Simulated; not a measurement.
# A CdS/MgSe heterostructure: alignment and tunnelling, part 2 of 5

Wanted: offsets, T(E) and decay with thickness for CdS/MgSe. The lead is CdS zinc blende(001) and the layer set into it MgSe zinc blende(001), on a common net of side 4.243 Å (+1.0 % and +0.0 % against typed lattice constants near PBE's). Layer spacings come from each crystal relaxed along the normal on that net, and the joins take bond lengths estimated from both crystals. The first steps treat the bulk crystals alone. r2SCAN has lattice constants of its own, so the true strain differs.

r2SCAN DFT, plane waves, PAW files (the session's first sound run).

So far. Step 3 (Band edges, strain 0.0001, crystal MgSe zinc …): The searched edges give 3.27 eV, as on the mesh.

**4. Relaxing along the normal, strain 0.0102, crystal CdS zinc blende(001)**

System of this step: CdS. Symmetry: I-4m2, No. 119, tetragonal system. The conventional cell has a = 4.243 Å, b = 4.243 Å, c = 5.898 Å, α = 90.00°, β = 90.00°, γ = 90.00°. Nearest to Cd lie 4 S at 2.58 Å. Nearest to S lie 4 Cd at 2.58 Å. Farther neighbours and most contacts between anions are not listed.

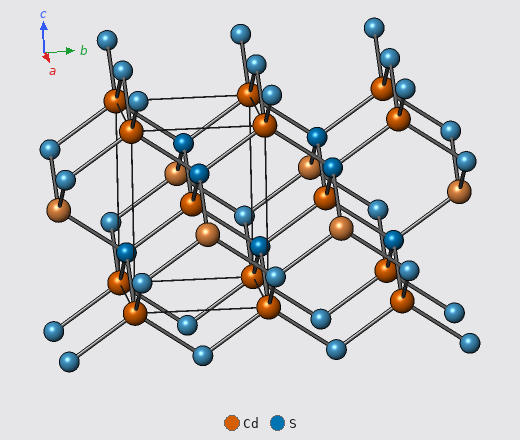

The cell of this step (cadmium orange, sulfur blue). 1×2×1 cells are drawn. Some periodic images of atoms are drawn too.

The crystal is held to the common net and relaxed along the normal.

Contents of input.yaml:

```yaml
crystal:
  lattice:
    - [4.243, 0.0, 0.0]
    - [0.0, 4.243, 0.0]
    - [0.0, 0.0, 5.8976442984]
  atoms:
    - { symbol: Cd, position: [0.0, 0.0, 0.0] }
    - { symbol: S, position: [0.5, 0.0, 0.25] }
    - { symbol: Cd, position: [0.5, 0.5, 0.5] }
    - { symbol: S, position: [0.0, 0.5, 0.75] }
kpoints:
  mp_grid: { grid: [6, 6, 4] }
scf:
  occupations: { method: fixed }
  max_iter: 120
hamiltonian:
  xc: r2scan
output: {}
relax:
  f_tol: 0.01
  max_steps: 40
  cell: { fix: [a, b, angles] }
```

Run with:

```console
$ dft run input.yaml --threads 4 --pin off --max-ram 10240MiB --backend cpu --events-out ev --progress --plain --runs-dir out
```

Numbers of over 12 decimals in the logs are rounded to 6 here.

The log of the run:

```text
[...]
Crystal: 4 atoms, lattice volume = 106.176 Å³
Basis set: ecut = 500 eV, 2709 PW (Γ), exchange–correlation on 128×128×180 points (64 copies of the dense FFT grid, shifted against one another)
Bands: 32, of which v1, the nominal top of the filled ones, is band 26 counted from 1 (25 counted from 0)
Symmetry: 16 space group operations
[...]
k-points: 30 of 144 (time reversal used)
[...]
SCF iter   1: F=—  HF=-18351.161303 eV  |F-HF|=—  |Δ(HF+E_count)|=         —  Δρ=5.82e-3  dr2=1.88e-2  dr2_τ=3.06e-2  ethr=1.77e-3  ⟨swp⟩=5.0  Hψ=3266  notcnv=0  defer=117
[...]
SCF iter   7: F=-18351.181378 eV  HF=-18351.181378 eV  |F-HF|=1.02e-9  |Δ(HF+E_count)|=   1.17e-7  Δρ=2.32e-6  dr2=6.59e-9  dr2_τ=9.45e-10  ethr=1.92e-10  ⟨swp⟩=4.0  Hψ=3069  notcnv=0
SCF 1 converged in 7 iterations: F = -18351.181378 eV  dr2 = 6.59e-9
[...]
relax step   1: F+E_penalty+E_count = -18351.18137836 eV  Δ(F+E_penalty+E_count) = +0.000e0 eV  max|allowed force component| = 3.469e-17 eV/Å  Δτ_max = 0.0000 Å  P = -2.454 GPa  Ω = 106.176 Å³  fix = [a, b, alpha, beta, gamma]  reactions: a -2.568, b -2.568 GPa  (7 SCF iters, dr2 threshold 1.00e-7 eV, accepted)
Crystal: 4 atoms, lattice volume = 103.010 Å³
Basis set: ecut = 500 eV, 2589 PW (Γ), exchange–correlation on 128×128×180 points (64 copies of the dense FFT grid, shifted against one another)
[...]
SCF iter   7: F=-18351.207869 eV  HF=-18351.207869 eV  |F-HF|=8.17e-8  |Δ(HF+E_count)|=   1.82e-7  Δρ=1.95e-5  dr2=3.90e-7  dr2_τ=8.80e-9  ethr=7.69e-10  ⟨swp⟩=3.0  Hψ=3394  notcnv=0
SCF 2 converged in 7 iterations: F = -18351.207869 eV  dr2 = 3.90e-7
relax step   2: F+E_penalty+E_count = -18351.20786908 eV  Δ(F+E_penalty+E_count) = -2.649e-2 eV  max|allowed force component| = 7.806e-17 eV/Å  Δτ_max = 0.0000 Å  P = -0.900 GPa  Ω = 103.010 Å³  energy of the carried Pulay correction = +9.335e-4 eV  fix = [a, b, alpha, beta, gamma]  reactions: a -1.175, b -1.175 GPa  (7 SCF iters, dr2 threshold 4.00e-7 eV, accepted)
Crystal: 4 atoms, lattice volume = 102.422 Å³
Basis set: ecut = 500 eV, 2573 PW (Γ), exchange–correlation on 128×128×180 points (64 copies of the dense FFT grid, shifted against one another)
[...]
SCF iter   6: F=-18351.208667 eV  HF=-18351.208667 eV  |F-HF|=2.89e-8  |Δ(HF+E_count)|=   4.59e-8  Δρ=1.02e-5  dr2=1.05e-7  dr2_τ=3.17e-9  ethr=5.84e-10  ⟨swp⟩=4.0  Hψ=2820  notcnv=0
SCF 3 converged in 6 iterations: F = -18351.208667 eV  dr2 = 1.05e-7
relax step   3: F+E_penalty+E_count = -18351.20866717 eV  Δ(F+E_penalty+E_count) = -7.981e-4 eV  max|allowed force component| = 1.427e-16 eV/Å  Δτ_max = 0.0000 Å  P = -0.587 GPa  Ω = 102.422 Å³  energy of the carried Pulay correction = +1.110e-3 eV  fix = [a, b, alpha, beta, gamma]  reactions: a -0.885, b -0.885 GPa  (6 SCF iters, dr2 threshold 3.04e-7 eV, accepted)
[...]
SCF iter   5: F=-18351.207752 eV  HF=-18351.207752 eV  |F-HF|=1.46e-11  |Δ(HF+E_count)|=  4.00e-11  Δρ=1.25e-7  dr2=1.49e-11  dr2_τ=4.38e-12  ethr=1.00e-12  ⟨swp⟩=4.0  Hψ=3180  notcnv=0
SCF 4 converged in 5 iterations: F = -18351.207752 eV  dr2 = 1.49e-11
relax step   4: F+E_penalty+E_count = -18351.20775161 eV  Δ(F+E_penalty+E_count) = +9.156e-4 eV  max|allowed force component| = 1.392e-16 eV/Å  Δτ_max = 0.0000 Å  P = -0.594 GPa  Ω = 102.422 Å³  fix = [a, b, alpha, beta, gamma]  reactions: a -0.889, b -0.889 GPa  stress off target by 4.32e-3 GPa on what of the cell is left free  SCF on the basis re-selected at this cell (its energy is not comparable with the rows above)  (5 SCF iters)
[...]
SCF converged after 5 iterations
Free energy (F): -18351.207752 eV
[...]
Internal energy: -18351.207752 eV  (E = F + TS)
E sigma→0 (E₀):  -18351.207752 eV
Fermi energy:    6.294213 eV
[...]
--- Stress (GPa, compression-positive) ---
       -0.889417       0.000000       0.000000
        0.000000      -0.889417       0.000000
        0.000000       0.000000      -0.004321
  P = ⅓ Tr σ = -0.5944 GPa (-5.944 kbar)
--- Relaxed structure (3 steps of the walk, 3 accepted, 1 SCFs on fresh bases) ---
[...]
cell:  # Å, volume = 102.4219 Å³
    - [4.243, 0.0, 0]
    - [0.0, 4.243, 0]
    - [0, 0, 5.689141]
  atoms:
    - { symbol: Cd, position: [0, 0, 0] }
    - { symbol: S, position: [0.5, 0, 0.25] }
    - { symbol: Cd, position: [0.5, 0.5, 0.5] }
    - { symbol: S, position: [0, 0.5, 0.750000] }
```

The job ended after 14 s (4 threads of Arm Neoverse V2, shared host; peak memory 0.56 GiB; 55 s of CPU time).

Relaxation path:

| step | energy less that of the first step (eV) | largest force component (eV/Å) | pressure (GPa) | volume (Å³) |
| --- | --- | --- | --- | --- |
| 1 | 0.0000 | 0.0000 | -2.45 | 106.18 |
| 2 | -0.0265 | 0.0000 | -0.90 | 103.01 |
| 3 | -0.0273 | 0.0000 | -0.59 | 102.42 |
| 4* | -0.0264 | 0.0000 | -0.59 | 102.42 |

Relaxation steps marked * repeat the geometry before them on a plane-wave basis chosen anew for their cell, so energy and pressure can jump there.

The run keeps the 16 symmetry operations that it works with, so distortions that break them were not tested.

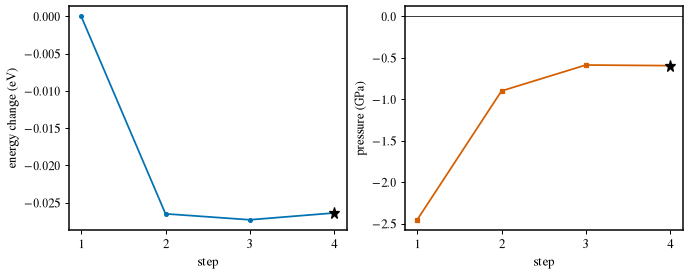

Energy and pressure along the relaxation. Stars mark steps on a basis chosen anew.

| conventional cell, symmetrised | before | after | change |
| --- | --- | --- | --- |
| a (Å) | 4.243 | 4.243 | +0.0 % |
| b (Å) | 4.243 | 4.243 | +0.0 % |
| c (Å) | 5.898 | 5.689 | -3.5 % |
| volume (Å³/atom) | 26.54 | 25.61 | -3.5 % |

The relaxed structure:

```cif
data_structure
_symmetry_space_group_name_H-M 'P 1'
_symmetry_Int_Tables_number 1
_cell_length_a 4.2430
_cell_length_b 4.2430
_cell_length_c 5.6891
_cell_angle_alpha 90.000
_cell_angle_beta 90.000
_cell_angle_gamma 90.000
_cell_volume 102.42
loop_
_atom_site_label
_atom_site_type_symbol
_atom_site_fract_x
_atom_site_fract_y
_atom_site_fract_z
_atom_site_occupancy
Cd1 Cd 0.00000 0.00000 0.00000 1
S2 S 0.50000 0.00000 0.25000 1
Cd3 Cd 0.50000 0.50000 0.50000 1
S4 S 0.00000 0.50000 0.75000 1
```

This step gave:

```yaml
free_energy: -18351.2078 eV
fermi_energy: 6.294 eV
pressure: -0.5944 GPa
```

The cell shrank by 3.5 % in volume.

**5. Band edges, strain 0.0102, crystal CdS zinc blende(001)**

The band edges of the next crystal.

Edit input.yaml of step 4 so:

```diff
@@ -4,3 +4,3 @@
     - [0.0, 4.243, 0.0]
-    - [0.0, 0.0, 5.8976442984]
+    - [0.0, 0.0, 5.6891405323]
   atoms:
@@ -12,2 +12,3 @@
   mp_grid: { grid: [6, 6, 4] }
+  band_path: { path: [VBM, CBM], npoints: 24 }
 scf:
@@ -17,6 +18,7 @@
   xc: r2scan
-output: {}
-relax:
-  f_tol: 0.01
-  max_steps: 40
-  cell: { fix: [a, b, angles] }
+output:
+  eigenvalues: true
+checkpoint:
+  write: CdS.run
+  compress: false
+  write_wavefunctions: false
```

The log of the run:

```text
[...]
Crystal: 4 atoms, lattice volume = 102.422 Å³
Basis set: ecut = 500 eV, 2573 PW (Γ), exchange–correlation on 128×128×180 points (64 copies of the dense FFT grid, shifted against one another)
Bands: 32, of which v1, the nominal top of the filled ones, is band 26 counted from 1 (25 counted from 0)
Symmetry: 16 space group operations
[...]
k-points: 30 of 144 (time reversal used)
[...]
SCF iter   1: F=—  HF=-18351.185439 eV  |F-HF|=—  |Δ(HF+E_count)|=         —  Δρ=5.90e-3  dr2=1.87e-2  dr2_τ=3.15e-2  ethr=1.77e-3  ⟨swp⟩=5.0  Hψ=3271  notcnv=0  defer=115
[...]
SCF iter   7: F=-18351.207752 eV  HF=-18351.207752 eV  |F-HF|=2.15e-9  |Δ(HF+E_count)|=   1.04e-7  Δρ=2.25e-6  dr2=5.31e-9  dr2_τ=8.71e-10  ethr=1.92e-10  ⟨swp⟩=8.2  Hψ=3608  notcnv=0
SCF 1 converged in 7 iterations: F = -18351.207752 eV  dr2 = 5.31e-9
[...]
SCF converged after 7 iterations
Free energy (F): -18351.207752 eV
[...]
Internal energy: -18351.207752 eV  (E = F + TS)
E sigma→0 (E₀):  -18351.207752 eV
Fermi energy:    6.294192 eV
[...]
--- Band table (eV; the first three rows and the last of 30) ---
  k-point 0: bands = [... 22 lower, 4.2627, 6.1496, 6.1496, 6.2942, 7.7180, 9.9904, 10.6128, 13.2869, ... 2 higher]
  k-point 1: bands = [... 22 lower, 4.5100, 5.3268, 5.8309, 5.8309, 8.8452, 10.2732, 10.7283, 12.4892, ... 2 higher]
  k-point 2: bands = [... 22 lower, 5.1368, 5.1368, 5.1368, 5.1368, 10.2008, 10.2008, 11.2835, 11.2835, ... 2 higher]
  k-point 29: bands = [... 22 lower, 4.0224, 4.0224, 4.1112, 4.1112, 12.0919, 12.0919, 12.1361, 12.1361, ... 2 higher]
```

Wall time 13 s (4 threads); peak memory 0.55 GiB.

This step gave:

| Property | Result |
| --- | --- |
| gap on the k-mesh | 1.424 eV |
| gap on path | 1.424 eV, by band count; negative where bands overlap |

Levels at VBM (eV): -7.99, -7.99, -7.96, -7.77, -7.65, -7.65, -7.53, -7.51, -7.43, -7.02, -3.70, -2.03, -2.03, -0.14, -0.14, 0.00, 1.42, 3.70, 4.32, 6.99, 6.99, 7.00.

The searched edges give 1.42 eV, as on the mesh.

**6. Transmission through the layer, stack CdS 12 / MgSe 2, barrier thickness 3.07 Å**

This step: r2SCAN DFT, plane waves, PAW files; ballistic transmission by layer matching, the first crystal as both leads.

System of this step: CdS (12) / MgSe (2). The cell holds 14 atoms: 6 Cd, 6 S, 1 Mg and 1 Se. Cell: a = 4.243 Å, b = 4.243 Å, c = 20.215 Å, α = 84.0°, β = 84.0°, γ = 90.0°. Regions: 0: CdS, 12 atoms (6 Cd and 6 S); 1: MgSe, 2 atoms (1 Mg and 1 Se). The structure's axis is c.

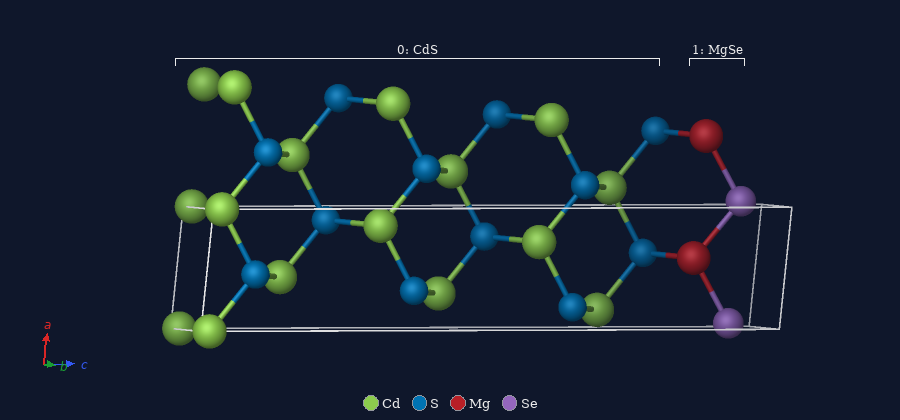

The cell of this step (cadmium green, sulfur blue, magnesium red, selenium purple). Bonds to atoms that aren't drawn are left out. 2×1×1 cells are drawn. Some periodic images of atoms are drawn too.

The layer is set into the first crystal, whose middle serves as both leads. T(E) is solved over a window about the lead's gap, at the wavevectors (0, 0).

Contents of input.yaml:

```yaml
crystal:
  lattice:
    - [4.243, 0.0, 0.0]
    - [0.0, 4.243, 0.0]
    - [2.1215, 2.1215, 19.9913615531]
  atoms:
    - { symbol: Cd, position: [0.0, 0.0, 0.0] }
    - { symbol: S, position: [0.4644275071, -0.0355724929, 0.0711449858] }
    - { symbol: Cd, position: [0.4288550142, 0.4288550142, 0.1422899715] }
    - { symbol: S, position: [-0.1067174786, 0.3932825214, 0.2134349573] }
    - { symbol: Cd, position: [-0.1422899715, -0.1422899715, 0.2845799431] }
    - { symbol: S, position: [0.3221375356, -0.1778624644, 0.3557249288] }
    - { symbol: Cd, position: [0.2865650427, 0.2865650427, 0.4268699146] }
    - { symbol: S, position: [-0.2490074502, 0.2509925498, 0.4980149003] }
    - { symbol: Cd, position: [-0.2845799431, -0.2845799431, 0.5691598861] }
    - { symbol: S, position: [0.1798475641, -0.3201524359, 0.6403048719] }
    - { symbol: Cd, position: [0.1442750712, 0.1442750712, 0.7114498576] }
    - { symbol: S, position: [-0.3912974217, 0.1087025783, 0.7825948434] }
    - { symbol: Mg, position: [-0.423275999, -0.423275999, 0.8465519981] }
    - { symbol: Se, position: [0.0400088103, -0.4599911897, 0.9199823794] }
kpoints:
  mp_grid: { grid: [6, 6, 1] }
scf:
  occupations: { method: fixed }
  max_iter: 120
hamiltonian:
  xc: r2scan
output:
  eigenvalues: true
  transmission:
    leads: [[5, 7]]
    kpoints: [[0.0, 0.0]]
    e_range: [-1.5, 3.4]
    de: 0.06
  write_potential: true
  write_density: true
  volumetric_format: npy
```

The log of the run:

```text
Warning: crystal.symmetry: narrowed to the stabiliser of the k-point mesh — unitary ops 4 → 1; excluded 3 operations that carry a point of the 6×6×1 mesh (shift [0, 0, 0]) off the mesh (the run samples exactly the mesh kpoints.mp_grid names, as under crystal.symmetry.detect: false, and its converged state has the mesh's symmetry, not the crystal's; ε∞, the Born charges and the force constants of a linear response (`dielectric:` by the response, `phonons.method: dfpt`) are averaged over those of the crystal's operations that the state keeps within a tolerance, where `mesh_tensors`, `unaveraged_element` or `gamma_mean_max_change_ev_ang2` stands beside them; [rest of the remark cut]
[...]
Crystal: 14 atoms, lattice volume = 359.905 Å³
Basis set: ecut = 500 eV, 9121 PW (Γ), exchange–correlation on 128×128×600 points (64 copies of the dense FFT grid, shifted against one another)
Bands: 110, of which v1, the nominal top of the filled ones, is band 91 counted from 1 (90 counted from 0)
Symmetry: 1 space group operations
k-points: 20 of 36 (time reversal used)
[...]
SCF iter   1: F=—  HF=-62461.106007 eV  |F-HF|=—  |Δ(HF+E_count)|=         —  Δρ=5.84e-3  dr2=7.60e-2  dr2_τ=1.01e-1  ethr=1.77e-3  ⟨swp⟩=5.0  Hψ=6617  notcnv=0  defer=323
[...]
SCF iter   8: F=-62461.194115 eV  HF=-62461.194115 eV  |F-HF|=4.58e-9  |Δ(HF+E_count)|=   1.62e-7  Δρ=1.44e-6  dr2=8.77e-9  dr2_τ=6.73e-10  ethr=5.49e-11  ⟨swp⟩=11.2  Hψ=8998  notcnv=0
SCF 1 converged in 8 iterations: F = -62461.194115 eV  dr2 = 8.77e-9
[...]
transmission: 4 of 28 steps passed
transmission: 12 of 28 steps passed
transmission: 20 of 28 steps passed
transmission: 28 of 28 steps passed
SCF converged after 8 iterations
Free energy (F): -62461.194115 eV
[...]
Internal energy: -62461.194115 eV  (E = F + TS)
E sigma→0 (E₀):  -62461.194115 eV
Fermi energy:    5.931790 eV
[...]
--- Band table (eV; the first three rows and the last of 20) ---
  k-point 0: bands = [... 87 lower, 5.5946, 5.8233, 5.8991, 5.9318, 7.5647, 8.7697, 9.0086, 9.7572, ... 15 higher]
  k-point 1: bands = [... 87 lower, 5.5336, 5.6498, 5.7166, 5.7442, 8.4226, 8.9559, 9.2578, 10.0804, ... 15 higher]
  k-point 2: bands = [... 87 lower, 5.3316, 5.3792, 5.4461, 5.4987, 9.2646, 9.3963, 9.5789, 9.7814, ... 15 higher]
  k-point 19: bands = [... 87 lower, 4.1349, 4.2273, 4.3105, 4.3747, 9.7560, 10.0539, 10.1314, 10.5626, ... 15 higher]
--- Transmission ---
  basis      : 185 plane waves across, 28 finite elements along
  points     : 1, as listed
  energies   : 82 from -1.500000 to 3.360000 eV about the Fermi level, 0.060000 eV apart; the leads are filled to 0.816441 eV, and channels, transmission and decay are at 0.840000 eV
  crystal 0  : Cd1S1, at the sites [5, 7], period 2.8446 Å, over 17.07 Å; its Hamiltonian steps by up to 12.6 meV
    offset         : up to 0.0000 Å between an atom of the period and one for which it stands
    channels       : 0.000000e0 a spin
    conductance    : none, the energies end too early or step too widely for 300 K: set another output.transmission.e_range or a lower de, or, where they end at an eighth of basis.ecutwfc, a higher one
    slowest decay  : 0.1190 /Å at (0.0000, 0.0000)
  junction   : crystal 0 to crystal 0, 8.48 to 25.63 Å
    transmission   : 0.000000e0 a spin
[...]
```

Elapsed: 49 s, on 4 threads; peak memory 2.1 GiB; 3.2 min of CPU time.

A gap read on the k-mesh alone can miss the band edges.

This step gave:

```yaml
free_energy: -62461.1941 eV
fermi_energy: 5.932 eV
gap_on_the_k_mesh: 1.633 eV
potential_step_in_the_lower_lead: 12.6 meV
slowest_decay_in_the_lead_at_its_filling_level: 0.119 Å⁻¹
```

One spin. Table of transmission, mean over the listed wavevectors by energy, zero at the highest filled level on the SCF mesh:

| energy (eV) | transmission, mean over the listed wavevectors |
| --- | --- |
| -1.500 | 1.45 |
| -1.020 | 1.75 |
| -0.480 | 1.90 |
| 0.000 | 0.667 |
| 0.480 | 0 |
| 1.020 | 0 |
| 1.500 | 0.0731 |
| 1.980 | 0.732 |
| 2.520 | 0.809 |
| 3.000 | 0.826 |

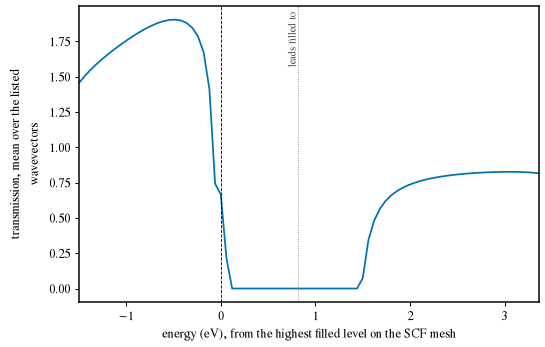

Transmission, mean over the listed wavevectors against energy.

Lower lead, k parallel (0, 0); values up to 1.5 1/Å, a degenerate pair printed once or twice; energies at which all values exceed this have no row. The Im kz of the slowest decaying states by energy, zero at the highest filled level on the SCF mesh:

| energy (eV) | decay 1 (Å⁻¹) | decay 2 (Å⁻¹) | decay 3 (Å⁻¹) | decay 4 (Å⁻¹) |
| --- | --- | --- | --- | --- |
| -1.500 | 1.12 | 1.39 | 1.39 | - |
| -1.020 | 1.11 | 1.37 | 1.37 | - |
| -0.480 | 1.07 | 1.34 | 1.34 | - |
| 0.000 | 0.129 | 0.130 | 1.02 | 1.31 |
| 0.480 | 0.110 | 0.325 | 0.325 | 0.883 |
| 1.020 | 0.112 | 0.428 | 0.428 | 0.780 |
| 1.500 | 0.485 | 0.485 | 0.701 | 0.909 |
| 1.980 | 0.524 | 0.524 | 0.622 | 0.832 |
| 2.520 | 0.524 | 0.552 | 0.552 | 0.736 |
| 3.000 | 0.417 | 0.566 | 0.566 | 0.642 |

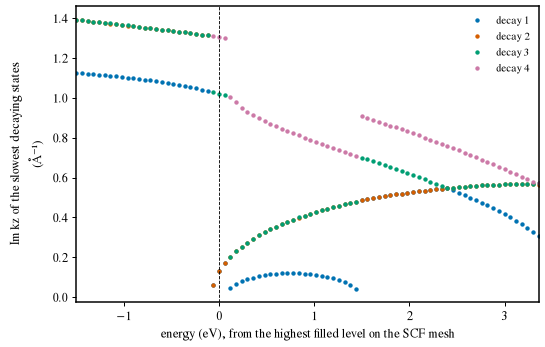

Im kz of the slowest decaying states, plotted against energy.

Lower lead, k parallel (0, 0). The Re kz of states that move upwards by energy, zero at the highest filled level on the SCF mesh:

| energy (eV) | channel 1 (Å⁻¹) | channel 2 (Å⁻¹) | channel 3 (Å⁻¹) |
| --- | --- | --- | --- |
| -1.5000 | -0.718 | -0.718 | -0.406 |
| -1.2600 | -0.618 | -0.618 | -0.354 |
| -1.0200 | -0.525 | -0.525 | -0.302 |
| -0.7800 | -0.435 | -0.435 | -0.250 |
| -0.4800 | -0.314 | -0.314 | -0.184 |
| -0.2400 | -0.193 | -0.192 | -0.128 |
| 0.0000 | -0.0547 | - | - |
| 0.2400 | - | - | - |
| 0.4800 | - | - | - |
| 0.7200 | - | - | - |
| 1.0200 | - | - | - |
| 1.2600 | - | - | - |
| 1.5000 | 0.0198 | - | - |
| 1.7400 | 0.106 | - | - |
| 1.9800 | 0.158 | - | - |
| 2.2200 | 0.204 | - | - |
| 2.5200 | 0.259 | - | - |
| 2.7600 | 0.302 | - | - |
| 3.0000 | 0.345 | - | - |
| 3.2400 | 0.389 | - | - |

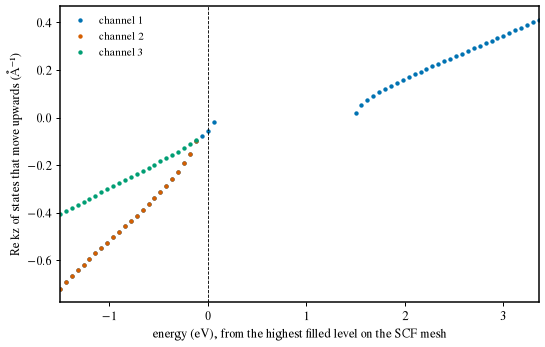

Re kz of states that move upwards, plotted against energy.

At the listed wavevectors the lead's channels close after +0.06 eV and open again at +1.50 eV (grid energies). Its valence band reaches above the zero since the cell's top filled level lies under the lead's edge, as confinement in a finite cell can make it. At +1.70 eV, 0.2 eV over the upper of these grid energies, the mean transmission is 0.58, and at -0.14 eV it is 1.5. In the worse lead the potential repeats within 13 meV, which the program lets pass.

(Continued in part 3 of 5.)

[Logs are printed without paths, hosts, clocks, repeated set-up lines and the standing remarks that a program may print on its own settings, such as how far it seeks lower states.]

[Hosts, paths, dates, database ids (printed as entryN), source tags and the programs' standing remarks are cut or masked in the printed files.]
